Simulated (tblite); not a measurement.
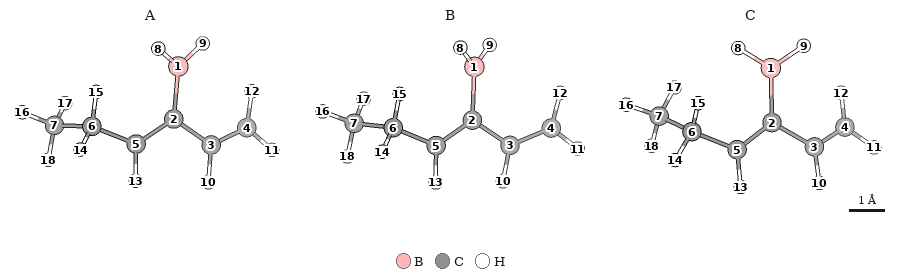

3 geometries from one relaxation of C6H11B, in shuffled order. Style: ball-and-stick. Shown at a tilt.

All numbers below come from GFN2-xTB geometry optimisation, gas phase in tblite. 

Put them in the order of the run, from the start to the converged end.

C, A, B. They are steps 0, 82, 127, at +4.11 kcal/mol, +0.62 kcal/mol relative to the last. H12 moves most after the best rigid fit: 1.06 Å. By element the largest moves are H 1.06 Å, C 0.36 Å, B 0.11 Å. Near-neighbour distances that change, for instance: C2–C3 1.508 → 1.466 Å, B1–C2 1.581 → 1.551 Å, C6–H15 1.118 → 1.090 Å, C5–C6 1.516 → 1.491 Å. Bond angles that change, for instance: C3–C4–H11 118.7° → 121.8°, H14–C6–H15 106.7° → 108.9°, C2–C3–H10 117.9° → 115.8°. Among other motions, groups turn about B1–C2 by about 40°, C2–C3 by about 35°, C5–C6 by about 25°. The energy falls by 4.11 kcal/mol in 127 geometry steps.

Run time: the GFN2-xTB geometry optimisation behind this (18 atoms in its input) took 0.58 s of wall time on one thread of Arm Neoverse V2, with a peak memory of 0.18 GiB. The host was shared with other jobs, which can slow a run.
